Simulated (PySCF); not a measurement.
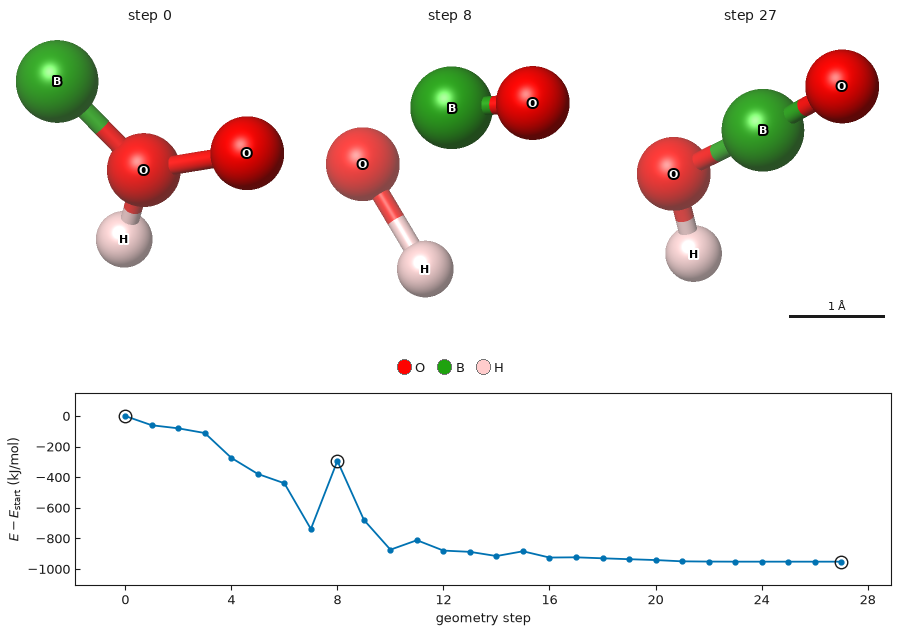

Frames of a relaxation of BHO2, marked on the history of the run. Style: ball-and-stick. Shown at a tilt.

It is one of the separated reactants of a reaction.

These are results of RKS PBE-D4/def2-SVP, density fitting in PySCF, not measurements. 

Q: Describe the path.

A: The largest move after the best rigid fit is that of the B atom, 1.26 Å. By element the largest moves are B 1.26 Å, O 0.86 Å, H 0.45 Å. Near-neighbour distances that change, for instance: O–O 1.320 → 2.555 Å, B–O 2.232 → 1.224 Å, H–O 0.960 → 0.974 Å, B–O 1.322 → 1.332 Å. New bonds form, among them: B–O (2.23 → 1.22 Å). Bonds break, among them: O–O (1.32 → 2.56 Å). Bond angles that change, for instance: B–O–H 117.0° → 114.9°. The energy falls by 951.6 kJ/mol in 27 geometry steps. From step 0 to 8: an O atom moves most (1.18 Å), energy −292.9 kJ/mol. From step 8 to 27: an O atom moves most (0.35 Å), energy −658.7 kJ/mol.

| step | E − E(0), kJ/mol |
| --- | --- |
| 0 | 0.00 |
| 1 | -60.17 |
| 2 | -80.29 |
| 3 | -111.04 |
| 4 | -273.25 |
| 5 | -378.44 |
| 6 | -439.16 |
| 7 | -738.08 |
| 8 | -292.85 |
| 9 | -678.60 |
| 10 | -873.28 |
| 11 | -811.36 |
| 12 | -879.18 |
| 13 | -887.37 |
| 14 | -914.81 |
| 15 | -883.61 |
| 16 | -924.57 |
| 17 | -923.13 |
| 18 | -929.53 |
| 19 | -935.36 |
| 20 | -941.00 |
| 21 | -949.35 |
| 22 | -950.92 |
| 23 | -951.49 |
| 24 | -951.54 |
| 25 | -951.56 |
| 26 | -951.56 |
| 27 | -951.57 |

Run time: the PySCF run behind this (4 atoms in its input) took 57 s of wall time on 2 threads of Arm Neoverse V1. The host was shared with other jobs, which can slow a run.
